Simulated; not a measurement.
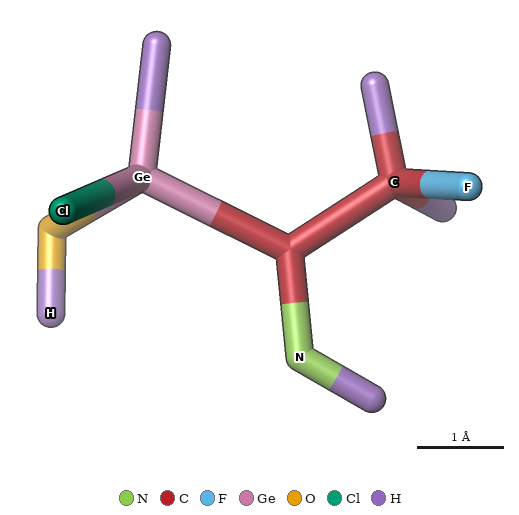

Fig. 1: The input geometry (stick view, seen on its broad side). Sticks mark near contacts.

## Geometry relaxation of C₂H₅ClFGeNO (part 1 of 2)

- system: C₂H₅ClFGeNO, SMILES N=[C](CF)[GeH]([OH])[Cl]
- method: RHF/def2-SVP

It belongs to a series of runs on one base structure; here: end point B relaxed.

Input file
```yaml
crystal:
  periodic: [false, false, false]
  atoms:
    - { symbol: "N", position_ang: [-1.4132, -1.0682, 0.0686] }
    - { symbol: C, position_ang: [-0.3423, -0.4181, 0.1934] }
    - { symbol: C, position_ang: [0.8117, -1.1144, 0.7814] }
    - { symbol: F, position_ang: [0.6331, -1.4691, 2.0946] }
    - { symbol: Ge, position_ang: [-0.1845, 1.4039, -0.4103] }
    - { symbol: O, position_ang: [-0.5482, 1.5222, -2.1432] }
    - { symbol: Cl, position_ang: [-1.5695, 2.6379, 0.7065] }
    - { symbol: H, position_ang: [-1.5457, -1.9853, 0.3482] }
    - { symbol: H, position_ang: [1.7379, -0.4352, 0.8366] }
    - { symbol: H, position_ang: [1.0834, -2.0233, 0.2265] }
    - { symbol: H, position_ang: [1.2411, 1.9308, -0.1143] }
    - { symbol: H, position_ang: [-1.47155, 1.13994, -2.19682] }
basis:
  gaussian: { orbitals: def2-SVP }
hamiltonian:
  xc: hf
relax:
  f_tol: 0.015
  max_steps: 40
```

Run on 2 threads of AMD EPYC (Zen 3), 24 GiB of memory available, shared host.

Run as:
```bash
dft run input.yaml --threads 2 --pin off --max-ram 3072MiB --backend cpu --events-out ev --progress --plain --runs-dir out
```

What the program printed
```
The last accepted step is kept in [file] (removed where the run ends without a failure and the disk answers)
Engine: dft, x86_64-unknown-linux-gnu
Functional definition: HF
  exchange = exact_x
  correlation = 0
1547 factors; integrals over basis functions are off by at most 3.4e-4 eV
mean field evaluation 1: about -77319.4401 eV, gradient 4.7e1 eV
mean field evaluation 2: about -77319.5983 eV, gradient 4.7e1 eV
mean field evaluation 4: about -77324.5285 eV, gradient 4.4e0 eV
mean field evaluation 8: about -77324.6122 eV, gradient 2.3e-1 eV
mean field -77324.61250919 eV, -2841.6270972081 hartree, gradient 2.1e-5 eV, S^2 0.000000; 0 other end points of the search recorded, 0 dependent functions left out
the calculation of the forces begins
reference -77324.61250919 eV, -2841.6270972081 hartree; 45, 45 occupied and 100, 100 virtual orbitals, 1547 factors
relax step   1: F+E_penalty+E_count = -77324.61250919 eV  Δ(F+E_penalty+E_count) = +0.000e0 eV  max|allowed force component| = 4.200e0 eV/Å  Δτ_max = 0.0000 Å  (42 SCF iters, accepted)
these checks for a lower state are left out or cut short: starts, cluster_reference, orbital_swaps, neighbouring_geometries, increment
1547 factors; integrals over basis functions are off by at most 3.9e-4 eV
mean field evaluation 16: about -77325.0996 eV, gradient 7.7e-1 eV
mean field -77325.10115904 eV, -2841.6450547588 hartree, gradient 5.4e-5 eV, S^2 0.000000; 0 other end points of the search recorded, 0 dependent functions left out
[... from here on the field's lines of each further geometry are left out, up to the last ...]
relax step   2: F+E_penalty+E_count = -77325.10115904 eV  Δ(F+E_penalty+E_count) = -4.886e-1 eV  max|allowed force component| = 1.275e0 eV/Å  Δτ_max = 0.1236 Å  (37 SCF iters, accepted)
relax step   3: F+E_penalty+E_count = -77325.19651367 eV  Δ(F+E_penalty+E_count) = -9.535e-2 eV  max|allowed force component| = 9.079e-1 eV/Å  Δτ_max = 0.1117 Å  (38 SCF iters, accepted)
relax step   4: F+E_penalty+E_count = -77325.23084511 eV  Δ(F+E_penalty+E_count) = -3.433e-2 eV  max|allowed force component| = 5.993e-1 eV/Å  Δτ_max = 0.0697 Å  (38 SCF iters, accepted)
relax step   5: F+E_penalty+E_count = -77325.25435787 eV  Δ(F+E_penalty+E_count) = -2.351e-2 eV  max|allowed force component| = 3.800e-1 eV/Å  Δτ_max = 0.0759 Å  (39 SCF iters, accepted)
relax step   6: F+E_penalty+E_count = -77325.28243591 eV  Δ(F+E_penalty+E_count) = -2.808e-2 eV  max|allowed force component| = 6.555e-1 eV/Å  Δτ_max = 0.1718 Å  (38 SCF iters, accepted)
relax step   7: F+E_penalty+E_count = -77325.31552189 eV  Δ(F+E_penalty+E_count) = -3.309e-2 eV  max|allowed force component| = 8.916e-1 eV/Å  Δτ_max = 0.1648 Å  (37 SCF iters, accepted)
relax step   8: F+E_penalty+E_count = -77325.33387183 eV  Δ(F+E_penalty+E_count) = -1.835e-2 eV  max|allowed force component| = 8.261e-1 eV/Å  Δτ_max = 0.1770 Å  (38 SCF iters, accepted)
relax step   9: F+E_penalty+E_count = -77325.43114667 eV  Δ(F+E_penalty+E_count) = -9.727e-2 eV  max|allowed force component| = 4.713e-1 eV/Å  Δτ_max = 0.2000 Å  (37 SCF iters, accepted)
relax step  10: F+E_penalty+E_count = -77325.47066293 eV  Δ(F+E_penalty+E_count) = -3.952e-2 eV  max|allowed force component| = 4.164e-1 eV/Å  Δτ_max = 0.1925 Å  (37 SCF iters, accepted)
relax step  11: F+E_penalty+E_count = -77325.47557863 eV  Δ(F+E_penalty+E_count) = -4.916e-3 eV  max|allowed force component| = 5.478e-1 eV/Å  Δτ_max = 0.1901 Å  (38 SCF iters, accepted)
relax step  12: F+E_penalty+E_count = -77325.50837294 eV  Δ(F+E_penalty+E_count) = -3.279e-2 eV  max|allowed force component| = 4.773e-1 eV/Å  Δτ_max = 0.1364 Å  (38 SCF iters, accepted)
relax step  13: F+E_penalty+E_count = -77325.52987906 eV  Δ(F+E_penalty+E_count) = -2.151e-2 eV  max|allowed force component| = 2.798e-1 eV/Å  Δτ_max = 0.0551 Å  (38 SCF iters, accepted)
relax step  14: F+E_penalty+E_count = -77325.53977203 eV  Δ(F+E_penalty+E_count) = -9.893e-3 eV  max|allowed force component| = 1.916e-1 eV/Å  Δτ_max = 0.1428 Å  (38 SCF iters, accepted)
relax step  15: F+E_penalty+E_count = -77325.53106468 eV  Δ(F+E_penalty+E_count) = +8.707e-3 eV  max|allowed force component| = 7.439e-1 eV/Å  Δτ_max = 0.0737 Å  (39 SCF iters, rejected (line search))
relax step  16: F+E_penalty+E_count = -77325.54695284 eV  Δ(F+E_penalty+E_count) = -7.181e-3 eV  max|allowed force component| = 9.811e-2 eV/Å  Δτ_max = 0.0358 Å  (39 SCF iters, accepted)
relax step  17: F+E_penalty+E_count = -77325.55123170 eV  Δ(F+E_penalty+E_count) = -4.279e-3 eV  max|allowed force component| = 1.769e-1 eV/Å  Δτ_max = 0.0976 Å  (39 SCF iters, accepted)
relax step  18: F+E_penalty+E_count = -77325.55328381 eV  Δ(F+E_penalty+E_count) = -2.052e-3 eV  max|allowed force component| = 2.090e-1 eV/Å  Δτ_max = 0.0682 Å  (38 SCF iters, accepted)
relax step  19: F+E_penalty+E_count = -77325.55425200 eV  Δ(F+E_penalty+E_count) = -9.682e-4 eV  max|allowed force component| = 1.063e-1 eV/Å  Δτ_max = 0.0513 Å  (38 SCF iters, accepted)
relax step  20: F+E_penalty+E_count = -77325.55486292 eV  Δ(F+E_penalty+E_count) = -6.109e-4 eV  max|allowed force component| = 3.285e-2 eV/Å  Δτ_max = 0.0112 Å  (31 SCF iters, accepted)
relax step  21: F+E_penalty+E_count = -77325.55495209 eV  Δ(F+E_penalty+E_count) = -8.917e-5 eV  max|allowed force component| = 2.117e-2 eV/Å  Δτ_max = 0.0054 Å  (31 SCF iters, accepted)
the calculation of the forces begins
reference -77325.55498002 eV, -2841.6617323721 hartree; 45, 45 occupied and 100, 100 virtual orbitals, 1548 factors
relax step  22: F+E_penalty+E_count = -77325.55498002 eV  Δ(F+E_penalty+E_count) = -2.793e-5 eV  max|allowed force component| = 9.944e-3 eV/Å  Δτ_max = 0.0037 Å  (30 SCF iters, accepted)
1548 factors; integrals over basis functions are off by at most 7.5e-4 eV
mean field evaluation 160: about -77320.4085 eV, gradient 4.7e1 eV
```

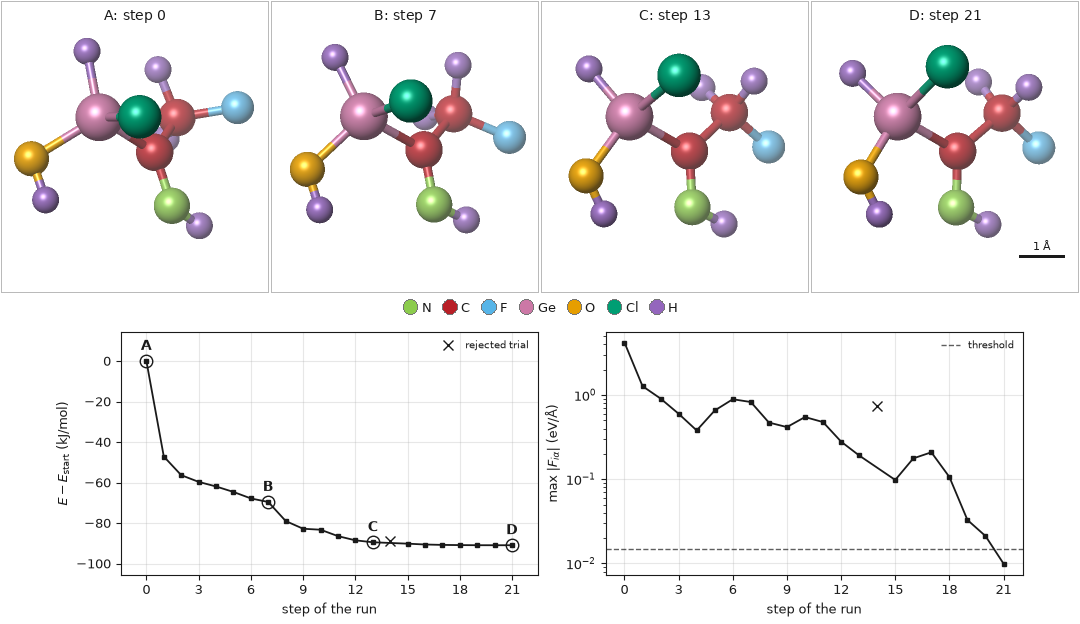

Fig. 2: Frames of the relaxation (ball-and-stick view, seen at a tilt) above the curves, on which the letters mark them (the first geometry is step 0 here and step 1 in the log).

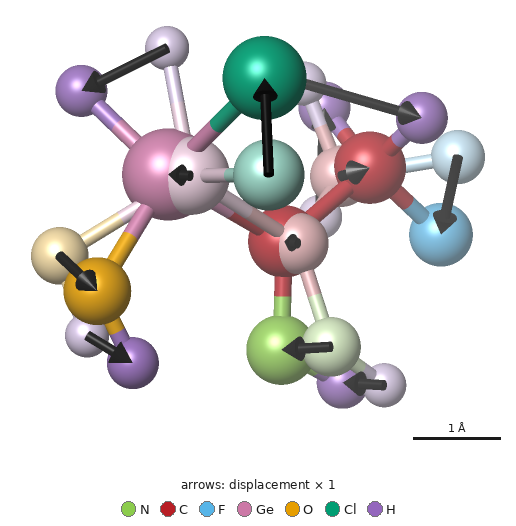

Fig. 3: Start (faint) and end (solid) with the displacements as black arrows, at true length (ball-and-stick view, seen at a tilt). The two geometries are laid on each other by the best rigid fit. Over 21 geometry steps the energy falls by 90.9 kJ/mol. The largest force component goes from 4.2 to 0.0099 eV/Å. The line search rejected the trial step at point 14 (counted from 0) and went back. H9 moves most after the best rigid fit: 1.72 Å. Largest moves by element: H 1.72 Å, Cl 1.29 Å, F 1.05 Å, O 0.79 Å, N 0.64 Å, C 0.44 Å. Among the contacts that change: C3–H9 1.150 → 1.090 Å, O6–H12 1.001 → 0.950 Å, C2–Ge5 1.926 → 1.972 Å, N1–H8 0.968 → 1.012 Å. Among the angles that change: C2–N1–H8 125.2° → 112.3°, Ge5–O6–H12 102.5° → 112.7°, N1–C2–Ge5 121.8° → 113.4°. (Atoms are counted from 1 in the order of the input.)

```
mean field -77325.55498002 eV, -2841.6617323721 hartree, gradient 1.3e-5 eV, S^2 0.000000; 1 other end points of the search recorded, 0 dependent functions left out
the calculation of the forces begins
reference -77325.55498002 eV, -2841.6617323721 hartree; 45, 45 occupied and 100, 100 virtual orbitals, 1548 factors
Total energy: -77325.55498002 eV, -2841.6617323721 hartree
Atom 0 at    -1.159848    -1.092786    -0.469467 Å, force     0.009944    -0.000677    -0.008918 eV/Å
Atom 1 at    -0.212899    -0.452859     0.045147 Å, force    -0.007297     0.004937     0.004330 eV/Å
Atom 2 at     0.676785    -0.983558     1.139485 Å, force     0.003907    -0.000736    -0.000469 eV/Å
Atom 3 at     0.326610    -2.252283     1.463956 Å, force     0.001009    -0.000741     0.000035 eV/Å
Atom 4 at    -0.022896     1.374836    -0.670617 Å, force    -0.007061    -0.001394    -0.001830 eV/Å
Atom 5 at    -1.325033     1.582017    -1.802185 Å, force     0.001885    -0.003340     0.006643 eV/Å
Atom 6 at    -0.260636     2.714230     1.020747 Å, force     0.002138    -0.002008    -0.006095 eV/Å
Atom 7 at    -1.255852    -2.019249    -0.074146 Å, force    -0.004603    -0.000860     0.006459 eV/Å
Atom 8 at     0.587438    -0.353360     2.024387 Å, force    -0.000738    -0.001202    -0.001873 eV/Å
Atom 9 at     1.718100    -0.979688     0.813907 Å, force    -0.001233    -0.001358     0.001001 eV/Å
Atom 10 at     1.306645     1.719822    -1.319564 Å, force     0.002308     0.003766     0.002053 eV/Å
Atom 11 at    -1.946166     0.864019    -1.780469 Å, force    -0.000258     0.003614    -0.001335 eV/Å
Dipole moment:     0.415768    -0.372117     0.083012 e Å
```

Trajectory as extended XYZ (Å, eV, eV/Å), 18 of the 22 frames kept, from step=1 to step=22
```
12
Properties=species:S:1:pos:R:3:forces:R:3 step=1 energy=-77324.61251
N    -1.4132   -1.0682    0.0686   -0.9412   3.9396  -1.5658
C    -0.3423   -0.4181    0.1934   -1.5704  -2.5151   0.3002
C     0.8117   -1.1144    0.7814    4.2000   0.6549   1.5933
F     0.6331   -1.4691    2.0946   -0.6924  -0.0868  -0.4782
Ge   -0.1845    1.4039   -0.4103    0.5969   1.2245  -0.3813
O    -0.5482    1.5222   -2.1432   -2.5737  -1.2145   1.0687
Cl   -1.5695    2.6379    0.7065    0.0277  -0.0892  -0.1349
H    -1.5457   -1.9853    0.3482    0.7152  -2.0628   0.9465
H     1.7379   -0.4352    0.8366   -1.3528  -1.1191  -0.5643
H     1.0834   -2.0233    0.2265   -0.2286   0.3293   0.0428
H     1.2411    1.9308   -0.1143   -0.4800  -0.0924  -0.2924
H    -1.4715    1.1399   -2.1968    2.2992   1.0316  -0.5347
12
Properties=species:S:1:pos:R:3:forces:R:3 step=2 energy=-77325.10116
N    -1.4091   -1.0059    0.0394   -0.5504   1.2751  -0.7341
C    -0.3027   -0.4360    0.1883   -0.3172  -0.7388   0.4211
C     0.8697   -1.1342    0.8240    0.8135  -0.4322   0.7312
F     0.5500   -1.5303    2.1013    0.0824   0.2406  -0.5850
Ge   -0.1685    1.4291   -0.3942   -0.1077   0.4319  -0.6246
O    -0.6291    1.5482   -2.0961   -0.7701  -0.6775   0.5836
Cl   -1.5847    2.6404    0.6951    0.0644  -0.0451   0.1245
H    -1.5377   -1.9552    0.3274    0.5866  -0.4270   0.3818
H     1.7805   -0.5132    0.8759   -0.5198  -0.1913   0.0153
H     1.1123   -2.0359    0.2578    0.0031   0.0635  -0.0323
H     1.2333    2.0020   -0.2151   -0.0976   0.0132  -0.0587
H    -1.4819    1.1121   -2.2125    0.8127   0.4875  -0.2228
12
Properties=species:S:1:pos:R:3:forces:R:3 step=3 energy=-77325.19651
N    -1.4104   -0.9426    0.0238   -0.4020  -0.1408   0.2264
C    -0.2963   -0.4147    0.2375    0.4147  -0.0629  -0.2583
C     0.8892   -1.1618    0.8457   -0.9079  -0.3695   0.4003
F     0.5229   -1.6366    2.0803    0.2973   0.1347  -0.4647
Ge   -0.1862    1.4567   -0.4020    0.1016  -0.3220  -0.3031
O    -0.6163    1.4506   -2.1101   -0.1606   0.1178   0.5707
Cl   -1.5744    2.6410    0.7500    0.0120   0.0055  -0.0847
H    -1.5099   -1.9026    0.3482    0.2828   0.2334  -0.1029
H     1.7598   -0.5341    0.9467    0.2698   0.2349   0.1838
H     1.1459   -2.0182    0.2172   -0.0156   0.0871   0.0252
H     1.1990    2.0649   -0.2823    0.0420   0.0947  -0.0249
H    -1.4910    1.1185   -2.2637    0.0658  -0.0130  -0.1677
12
Properties=species:S:1:pos:R:3:forces:R:3 step=5 energy=-77325.25436
N    -1.4011   -0.9400    0.0097   -0.0013  -0.2879   0.1974
C    -0.2751   -0.4275    0.2086    0.1306   0.0332   0.0035
C     0.8724   -1.1758    0.8750   -0.0735   0.1067   0.0957
F     0.4574   -1.7265    2.0479   -0.0105  -0.0073  -0.1995
Ge   -0.1531    1.4385   -0.4320   -0.1065   0.0635  -0.3800
O    -0.6939    1.5115   -2.1003    0.0981  -0.0781   0.2846
Cl   -1.5156    2.6267    0.7477    0.0253   0.0073   0.1014
H    -1.4645   -1.8889    0.3739   -0.0312   0.2123  -0.1189
H     1.7164   -0.5164    1.0829   -0.0648  -0.0708   0.0003
H     1.2049   -1.9833    0.2168    0.0353   0.0986   0.0489
H     1.2222    2.0881   -0.3733   -0.0103  -0.0729   0.0013
H    -1.5377    1.1148   -2.2657    0.0087  -0.0046  -0.0347
```

Timing: the run behind this (12 atoms in its input) took 84 s on 2 threads of AMD EPYC 7B13 (Zen 3). The machine was shared with other jobs. The program was a development build.
